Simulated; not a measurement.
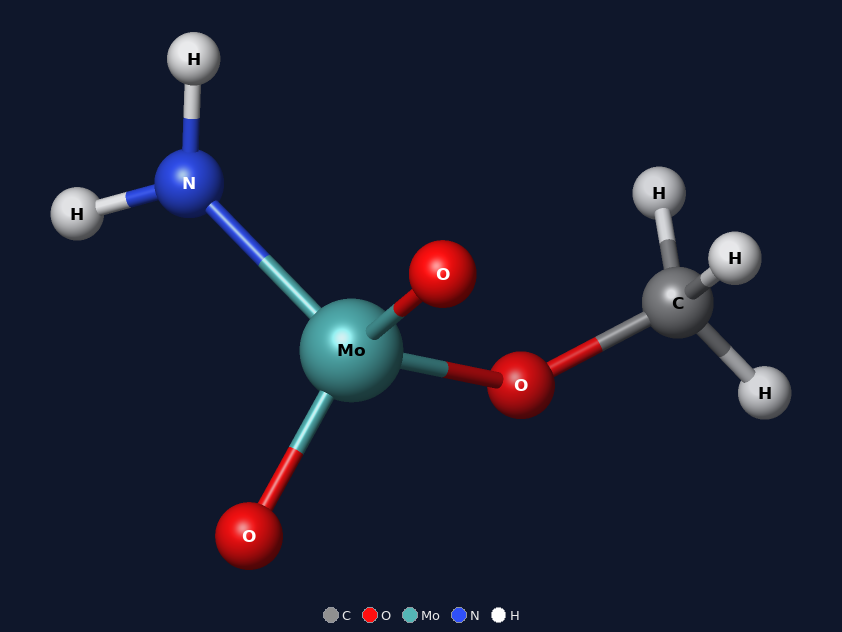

Starting geometry of the run.

Input file:

```yaml
crystal:
  periodic: [false, false, false]
  atoms:
    - {symbol: C, position_ang: [-0.444546, 0.206262, -1.947873]}
    - {symbol: O, position_ang: [0.476944, 0.470221, -0.918201]}
    - {symbol: Mo, position_ang: [0.281389, 0.572639, 0.928708]}
    - {symbol: N, position_ang: [0.506659, -1.167849, 1.726194]}
    - {symbol: O, position_ang: [-1.277673, 1.103167, 1.274430]}
    - {symbol: O, position_ang: [1.456567, 1.608325, 1.540736]}
    - {symbol: H, position_ang: [-0.514040, -0.871783, -2.123226]}
    - {symbol: H, position_ang: [-0.092722, 0.689407, -2.862420]}
    - {symbol: H, position_ang: [-1.438324, 0.592373, -1.699376]}
    - {symbol: H, position_ang: [-0.263317, -1.771351, 1.972630]}
    - {symbol: H, position_ang: [1.374563, -1.488308, 2.128898]}
basis:
  gaussian: {orbitals: def2-SVP}
hamiltonian: {xc: {name: PBE}}
md: {timestep: 0.5 fs, n_steps: 30, ensemble: nve, temperature: 1500, initial_velocities: maxwell_boltzmann, seed: 775}
```

Command:

```sh
dft run in.yaml --threads 4 --pin off --events-out ev --progress --plain --max-ram 11315MiB
```

Result (its end):

```
mean field -10593.94735935 eV, -389.3203846208 hartree, gradient 1.7e-5 eV, S^2 0.000000; 0 other end points of the search recorded, 0 dependent functions left out
the calculation of the forces begins
reference -10593.94742896 eV, -389.3203871787 hartree; 28, 28 occupied and 98, 98 virtual orbitals, 1352 factors
1352 factors; their error is unknown
mean field -10593.94735935 eV, -389.3203846208 hartree, gradient 2.1e-5 eV, S^2 0.000000; 1 other end points of the search recorded, 0 dependent functions left out
the calculation of the forces begins
reference -10593.94742896 eV, -389.3203871787 hartree; 28, 28 occupied and 98, 98 virtual orbitals, 1352 factors
md step    30: t =    15.00 fs  T =   958.3 K  F+E_penalty+E_count = -10593.94735935 eV  E_kin = 1.114874 eV  conserved = -10592.83248503 eV  (37 SCF iters)
Total energy: -10593.94742896 eV, -389.3203871787 hartree
Atom 0 at    -0.577910     0.274916    -1.885655 Å, force    -0.003857    -1.793211     0.046267 eV/Å
Atom 1 at     0.532200     0.281565    -0.970987 Å, force    -0.634560     0.593860    -0.175666 eV/Å
Atom 2 at     0.336537     0.619986     0.881938 Å, force    -2.392630    -1.571430     3.160809 eV/Å
Atom 3 at     0.390239    -1.207765     1.764628 Å, force     1.352741     0.559928     1.107251 eV/Å
Atom 4 at    -1.359663     0.912954     1.300836 Å, force     2.659414     0.268014    -1.130371 eV/Å
Atom 5 at     1.433694     1.662777     1.727217 Å, force    -0.696736    -0.680585    -1.064779 eV/Å
Atom 6 at    -0.846678    -0.801444    -2.201652 Å, force     0.493228     0.935581     0.379450 eV/Å
Atom 7 at    -0.301282     0.810377    -2.789343 Å, force     0.201276     0.472653    -0.604668 eV/Å
Atom 8 at    -1.509628     0.688204    -1.463238 Å, force    -0.046067     0.290582     0.234732 eV/Å
Atom 9 at    -0.530279    -1.649746     1.893130 Å, force     0.024556     0.085381    -0.117392 eV/Å
Atom 10 at     0.998775    -1.518226     2.612993 Å, force    -0.957365     0.839225    -1.835632 eV/Å
Dipole moment:    -0.157636    -0.531772    -0.311223 e Å
```

Self-consistency was reached.

The run behind this (11 atoms in its input) took 50 s of wall time on 4 threads of Arm Neoverse V2. The host was shared with other jobs. The program was a development build.
